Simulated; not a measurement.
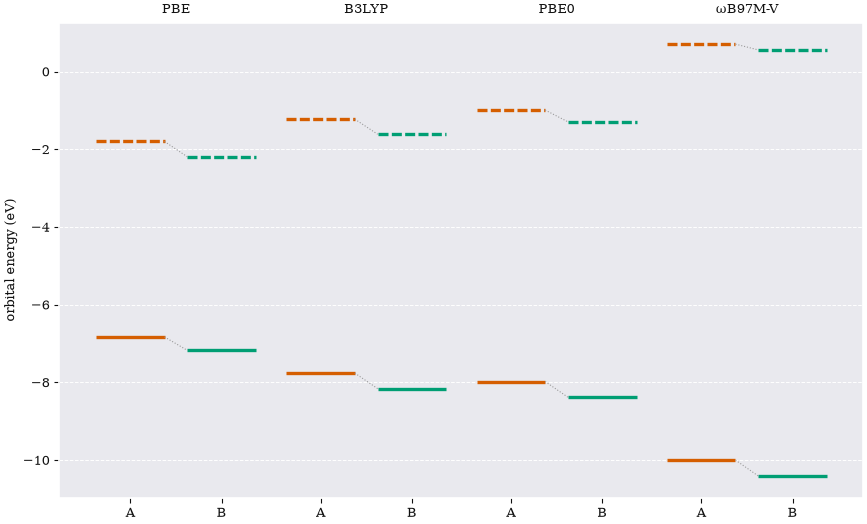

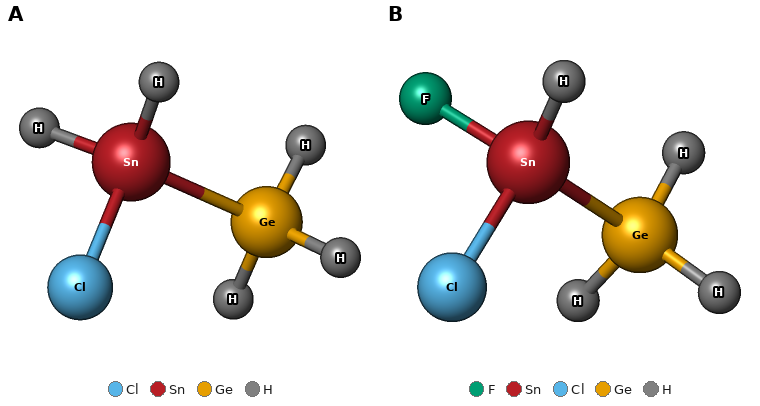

One change: A, SnGeH₅Cl (SMILES [Cl][SnH2][GeH3]), becomes B, SnGeH₄ClF (SMILES [F][Sn@@H]([Cl])[GeH3]). H on Sn is replaced by F. HOMO (solid) and LUMO (dashed) computed in def2-TZVPP at PBE0-D4/def2-TZVP geometries, both minima by their frequencies, gas phase. Empty levels above zero depend strongly on the basis.

Q: What does the change do to HOMO and LUMO?

A: PBE: the HOMO falls by 0.35 eV, the LUMO falls by 0.39 eV, and the separation goes from 5.03 to 4.98 eV. B3LYP: the HOMO falls by 0.40 eV, the LUMO falls by 0.39 eV, and the separation goes from 6.54 to 6.55 eV. PBE0: the HOMO falls by 0.40 eV, the LUMO falls by 0.30 eV, and the separation goes from 6.99 to 7.09 eV. ωB97M-V: the HOMO falls by 0.41 eV, the LUMO falls by 0.15 eV, and the separation goes from 10.71 to 10.97 eV.

Q: Do the functionals agree on the effect?

A: They agree on the direction for both levels; the HOMO shift lies between −0.41 and −0.35 eV and the LUMO shift between −0.39 and −0.15 eV, while the separations themselves differ by up to 6.0 eV between functionals.

Note: core potentials past krypton; spin-orbit coupling is left out, and with Sn it can shift these values.
